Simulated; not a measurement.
**Single-point calculation of SrCl2**

SrCl2 (Fm-3m, 3 atoms in the cell), computed with DFT, PBE, plane waves, PAW, no spin polarisation.

The structure was built on a prototype by a generator. Some settings of this run were made unusual or wrong on purpose. The geometry comes from this level: r2SCAN. Figures and captions count atoms from 1; the log counts them from 0 in places.

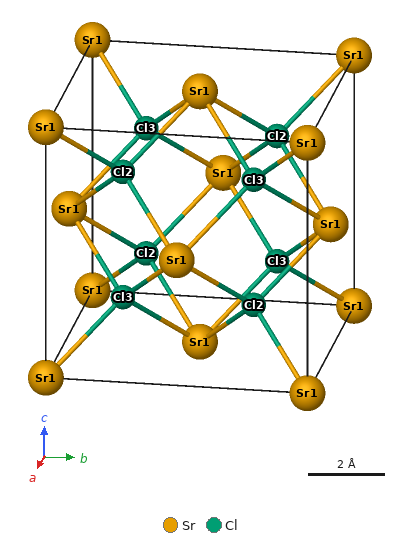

Fig. 1: The input geometry (ball-and-stick view of the cell 4 times as large as that of the calculation, set on its symmetry axes, seen at an oblique angle; atoms are numbered from 1 in the order of the input). Near neighbours in the crystal (not all of them lie inside the picture): Sr has 8 Cl at 3.03 Å; Cl has 4 Sr at 3.03 Å.

**Input**
```yaml
crystal:
  lattice:
    - [0.0, 3.4977180853, 3.4977180853]
    - [3.4977180853, 0.0, 3.4977180853]
    - [3.4977180853, 3.4977180853, 0.0]
  atoms:
    - { symbol: Sr, position: [0.0, 0.0, 0.0] }
    - { symbol: Cl, position: [0.25, 0.25, 0.25] }
    - { symbol: Cl, position: [0.75, 0.75, 0.75] }
kpoints:
  mp_grid: { grid: [1, 1, 1] }
hamiltonian:
  xc: pbe
scf:
  occupations: { method: fixed }
output:
  optics:
    e_range: [0, 30]
    de: 0.1
    sigma: 0.15
    scissors: 0.3
    scheme: fermi_dirac
    bands: auto
```

Machine: 4 threads of Arm Neoverse V2, 24 GiB of memory available, shared host.

Launch command:
```bash
dft run input.yaml --threads 4 --pin off --max-ram 3686MiB --backend cpu --events-out ev --progress --plain --runs-dir out
```

**The program's output**
```
Engine: dft, aarch64-unknown-linux-gnu
Pseudopotentials: kind: paw
Pseudopotential: Sr, paw, valence charge 10, recommended cutoff 420 eV (normal), Sr.paw
Pseudopotential: Cl, paw, valence charge 7, recommended cutoff 420 eV (normal), Cl.paw
Functional definition: PBE
  parameter kappa = 0.804
  parameter beta = 0.06672455060314922
  exchange = pbe_x(kappa = kappa, mu = beta*pi^2/3)
  correlation = pbe_c(beta = beta)
Crystal: 3 atoms, lattice volume = 85.582 Å³
Basis set: ecut = 420 eV, 1687 PW (Γ)
Bands: 16, of which v1, the nominal top of the filled ones, is band 12 counted from 1 (11 counted from 0)
Symmetry: 48 space group operations
Space group: Fm-3m (ITA 225), of the structure as read, at distance tolerance 4.4e-5 Å
k-points: 1
Non-local potential: Sr, projectors of the file, l = 0: 3, l = 1: 2, l = 2: 2
Non-local potential: Cl, projectors of the file, l = 0: 2, l = 1: 2, l = 2: 2
PAW form: soft (Blöchl's): semilocal exchange-correlation on the pseudo side does not see the compensation charge
PAW one-centre angular grid: Sr, 110 points (default); XC on 64 Gauss nodes
PAW one-centre angular grid: Cl, 110 points (default); XC on 64 Gauss nodes
Initial density: superposition of atomic densities (neutral atoms: chi_scale 0, normalization atom), corrected by the library's trained network
Initial wavefunctions: pseudopotential atomic-orbital guess
Functional: x = pbe(κ = 0.804, μ = 0.2195149727645171), c = pbe(β = 0.06672455060314922)
SCF iter   1: F=—  HF=-5710.143567 eV  |F-HF|=—  |Δ(HF+E_count)|=         —  Δρ=7.44e-3  dr2=7.88e-2  ethr=1.77e-3  ⟨swp⟩=5.0  Hψ=85  notcnv=0  defer=1
preconditioner: auto → none  [insulator: Δε(μ)=5.643 eV  Ē_g=13.665 eV  n_scr=14 (ndim 8)  ℏωp=18.8 eV  f_vac=0.093  ε∞_Penn≈2.9]
SCF iter   2: F=—  HF=-5710.136207 eV  |F-HF|=—  |Δ(HF+E_count)|=   7.36e-3  Δρ=2.81e-3  dr2=7.20e-3  ethr=3.28e-4  ⟨swp⟩=3.0  Hψ=36  notcnv=0  defer=1
SCF iter   3: F=—  HF=-5710.137291 eV  |F-HF|=—  |Δ(HF+E_count)|=   1.08e-3  Δρ=1.15e-3  dr2=1.32e-3  ethr=3.00e-5  ⟨swp⟩=4.0  Hψ=27  notcnv=0  defer=1
SCF iter   4: F=—  HF=-5710.137135 eV  |F-HF|=—  |Δ(HF+E_count)|=   1.56e-4  Δρ=1.02e-4  dr2=4.73e-6  ethr=5.51e-6  ⟨swp⟩=3.0  Hψ=32  notcnv=0  defer=1
SCF iter   5: F=—  HF=-5710.137113 eV  |F-HF|=—  |Δ(HF+E_count)|=   2.20e-5  Δρ=1.59e-5  dr2=3.64e-7  ethr=1.97e-8  ⟨swp⟩=2.0  Hψ=28  notcnv=0  defer=1
SCF iter   6: F=—  HF=-5710.137124 eV  |F-HF|=—  |Δ(HF+E_count)|=   1.12e-5  Δρ=4.85e-6  dr2=1.40e-8  ethr=1.52e-9  ⟨swp⟩=2.0  Hψ=25  notcnv=0
SCF iter   7: F=—  HF=-5710.137124 eV  |F-HF|=—  |Δ(HF+E_count)|=   2.56e-9  Δρ=7.08e-7  dr2=1.41e-10  ethr=5.85e-11  ⟨swp⟩=2.0  Hψ=22  notcnv=0
SCF iter   8: F=-5710.137124 eV  HF=-5710.137124 eV  |F-HF|=0.00e0  |Δ(HF+E_count)|=  2.60e-10  Δρ=6.74e-8  dr2=3.01e-12  ethr=1.00e-12  ⟨swp⟩=7.0  Hψ=90  notcnv=0
SCF 1 converged in 8 iterations: F = -5710.137124 eV  dr2 = 3.01e-12
  greatest PAW one-centre occupation: 0.985 electrons in one spin orbital (limit 2), on the Sr atom at site 0 (counted from 0), in its partial waves of l = 0
NSCF: frozen V_eff on 1 k-points
Optics k sum: 0 of 1 k-points
Optics k sum: 1 of 1 k-points
Optics k sum: 0 of 1 k-points
Optics k sum: 1 of 1 k-points
Optics k sum: 0 of 1 k-points
Optics k sum: 1 of 1 k-points
WARN: output.optics: on 52 of the rows wanted, those up to 26.933 eV, the energy-loss function is not bounded in the bands left out, and is left empty along some axis. In full: what the bands over the 60 summed would add to eps1, eps2 and the energy-loss function is held between a lower and an upper bound (10 Lanczos steps). eps1, eps2 and their loss function (loss_summed_bands) are given on every row as the summed bands alone make them. Along an axis, on a row where the two bounds hold the loss function to about 1 % of the greater of itself and 0.5 % of |1/eps|, its cell (loss_completed) is given, with the completed eps1 and eps2 that it is formed of (a cell that is left empty reads nan in the table and null in the record). The two bounds hold it so along every axis on 218 of the 301 rows up to 30.000 eV; on the other 83, the lowest at 16.600 eV, those cells are left empty along some axis; the steps ended with no row wanted left that a further step could bound, as where the summed bands' own error is too great, or, of a sum inside the cells of its k-points, where these part, or are assumed to part, too far in what the bands left out add (a denser output.optics.nscf_kmesh narrows that). Under auto the run first worked up to 25.739 eV and, since the loss function's greatest value, with its upper flank down to half of it, did not stand under that energy, then up to 26.933 eV. The run works to bound the rows up to 26.933 eV and no higher ones: a peak of the loss function over that energy may be left empty with no warning. To have the run work for it, set output.optics.bands.spectra_wanted_up_to to a higher energy. perfect_screening_sum, loss_f_sum_n_eff and, beside carriers, perfect_screening_limit are those of loss_summed_bands: over the bounded function the two sums would run over rows that are not all bounded, and lack what the bands left out lay past the top of the energy grid. Bounded is said of the bands left out alone, which are those that the basis at basis.ecutwfc holds: it says nothing of that cutoff, of the k-point mesh, of what the sum inside its cells errs by (eps2_relative_error), of the factors of all_electron_strengths, nor of how far the SCF is converged. The bands left out are taken at the k-points, and what their mean over the points' cells stands off that by is in neither bound: what is assumed of it, which the test of a row counts in, is 0.50 % of |eps| at the most among the values given; a lone k-point or star has no spread of its own, and two or three are taken to part by no less than one; an output.optics.nscf_kmesh whose points fall into four stars or more gives its own (unshifted, two points a side of a simple cubic cell, which gave two of 64 atoms their empty rows back, and three of a face- or body-centred one)
SCF converged after 8 iterations
Free energy (F): -5710.137124 eV
Harris-Foulkes:  -5710.137124 eV  (|F-HF|=0.00e0)
Internal energy: -5710.137124 eV  (E = F + TS)
E sigma→0 (E₀):  -5710.137124 eV
Fermi energy:    2.928159 eV
--- Per-component energies (eV) ---
  E_band       = -144.876786
  E_kinetic    = 570.748210
  E_local      = -1189.681580  (includes V_loc(G=0)·N_el)
  E_nonlocal   = 256.986211
  E_hartree    = 330.172921
  E_xc         = -389.440390
  E_vxc        = -408.600928  (∫ρ·V_xc dr)
  E_paw        = -4013.580015  (= ΣΔE_a)
  E_vpaw       = -34.674711  (= ΣTr[D̂ρ^β])
  E_aug_tail   = 0.000176  (compensation charges beyond the density's cutoff)
  E_ewald      = -1275.342658
  E_smearing   = -0.000000  (= −TS)
  E_closure    = 0.000000  (closes the sum)
  Σ components = -5710.137124   (vs F -5710.137124, Δ=0.00e0)
--- Band table (eV) ---
  k-point 0: bands = ["-29.9014", "-11.8680", "-11.8680", "-11.8680", "-9.9885", "-9.1381", "1.1364", "1.1364", "1.1364", "2.9282", "2.9282", "2.9282", "8.4297", "9.2149", "9.2149", "12.0992"]
```

**File optics_head.txt**
```
# E[eV]	eps2_xx	eps2_yy	eps2_zz	eps2_xy	eps2_xz	eps2_yz	eps1_xx	eps1_yy	eps1_zz	eps1_xy	eps1_xz	eps1_yz	loss_summed_bands_xx	loss_summed_bands_yy	loss_summed_bands_zz	eps1_completed_xx	eps1_completed_yy	eps1_completed_zz	eps2_completed_xx	eps2_completed_yy	eps2_completed_zz	loss_completed_xx	loss_co
# format = dft-optics/6
# eps_inf(xx yy zz) = 3.193528 3.193528 3.193528
# eps_inf_bands = all
# eps_inf_summed_bands(xx yy zz) = 3.185921 3.185921 3.185921
# eps_inf_completed(xx yy zz) = 3.193528 3.193528 3.193528
# k_sum = mesh_cells
# eps2_relative_error = 0.0118
# eps_inf_relative_error = 0.0053
# f_sum_n_eff(xx yy zz) = 20.268006 20.268006 20.268006 of n_electrons = 24.000000
# f_sum_n_eff_momentum_only(xx yy zz) = 26.056909 26.056909 26.056909
# loss_f_sum_n_eff(xx yy zz) = 20.726210 20.726210 20.726210
# perfect_screening_sum(xx yy zz) = 0.686119 0.686119 0.686119
# perfect_screening_sum_on_rows(xx yy zz) = 0.686119 0.686119 0.686119
# the maxima of the summed bands' own loss function (the loss_summed_bands columns) are measured between the rows too: peak_sampling_summed_bands says what part of their heights the rows count for, and missed_extrema_summed_bands lists those of which they count for under four fifths, the half width
# peak_sampling_summed_bands_xx(least_part_sampled least_sampled_at_ev n_extrema n_missed) = 9.910522e-1 10.651207537733061 12 0
# peak_sampling_summed_bands_yy(least_part_sampled least_sampled_at_ev n_extrema n_missed) = 9.910522e-1 10.651207537733063 12 0
# peak_sampling_summed_bands_zz(least_part_sampled least_sampled_at_ev n_extrema n_missed) = 9.910522e-1 10.651207537733065 12 0
# peak_sampling_completed and missed_extrema_completed say the same of the loss function that is bounded in the bands left out (the loss_completed columns), of its maxima between two points that are bounded alone
# peak_sampling_completed_xx(least_part_sampled least_sampled_at_ev n_extrema n_missed) = 9.907984e-1 10.649495344694817 7 0
# peak_sampling_completed_yy(least_part_sampled least_sampled_at_ev n_extrema n_missed) = 9.907984e-1 10.649495344694815 7 0
# peak_sampling_completed_zz(least_part_sampled least_sampled_at_ev n_extrema n_missed) = 9.907984e-1 10.649495344694817 7 0
# n_bands = 60
# n_bands_set_by = photon_energy
# the loss_summed_bands columns' heights are not shown to be converged in n_bands (drawn for output.optics.bands)
# valid_up_to_ev = 30.647300
# least_direct_gap_ev = 5.501505e0 at k(fractional) = 0.000000 0.000000 0.000000, k_point = 0, channel = 0, bands = 11 12 (counted from 0)
# evaluated_top_ev = 72.900000
# all_electron_strengths = true
# band_completion = completed
# the eps1, eps2 and loss_summed_bands columns, and eps_inf_summed_bands or eps1_interband_at_0, are the summed bands' own on every row. eps_inf is eps_inf_completed where that is given along all three axes. loss_summed_bands is the loss function of that eps1 and eps2 (beside carriers the total's).
# response = whole
# tolerance = 0.01
# method = lanczos_chains
# lanczos_steps = 10
# chains_run = together
# ended_by = wanted_rows_settled
# boundable_up_to_ev = 31.097300
# wanted_up_to_ev = 26.933333
# the run works to bound the rows up to wanted_up_to_ev and no higher ones, so that a peak of the completed columns over that energy may read nan with no warning: a higher spectra_wanted_up_to under output.optics.bands (a deck at auto types it in the place of auto) has the run work for it too
# change_inside_cells = 0.0050 (assumed)
# the bands left out are taken at the k-points, and what their mean over the points' cells stands off that by is in neither bound: this much, as a part of |eps| at the most among the values given, which the test of a row counts in (under method = linear_solves it holds an estimate of how far a sum a
# bound_at_0(xx yy zz) = bounded bounded bounded
# rows_by_bound_xx(bounded bounds_too_wide limited_by_band_error limited_by_mesh_spread above_boundable_range not_finite) = 218 0 0 83 0 0
# rows_by_bound_yy(bounded bounds_too_wide limited_by_band_error limited_by_mesh_spread above_boundable_range not_finite) = 218 0 0 83 0 0
# rows_by_bound_zz(bounded bounds_too_wide limited_by_band_error limited_by_mesh_spread above_boundable_range not_finite) = 218 0 0 83 0 0
# bounded_ranges_ev_xx = 0.000000-16.500000 19.300000-24.400000
# bounded_ranges_ev_yy = 0.000000-16.500000 19.300000-24.400000
# bounded_ranges_ev_zz = 0.000000-16.500000 19.300000-24.400000
```

**Outcome**

```tsv
quantity	value
outcome	converged
space group (tolerance 0.01 Å)	Fm-3m (225)
electrons treated	24
free energy	−5710.1371 eV
Fermi energy	2.928 eV
gap on the k-point mesh	5.50 eV
wall time	3 s (CPU time 8.7 s)
peak memory	0.49 GiB
```

Some settings of this run were drawn to be unusual or wrong. It converged; results that depend on the unusual settings are not reference values.
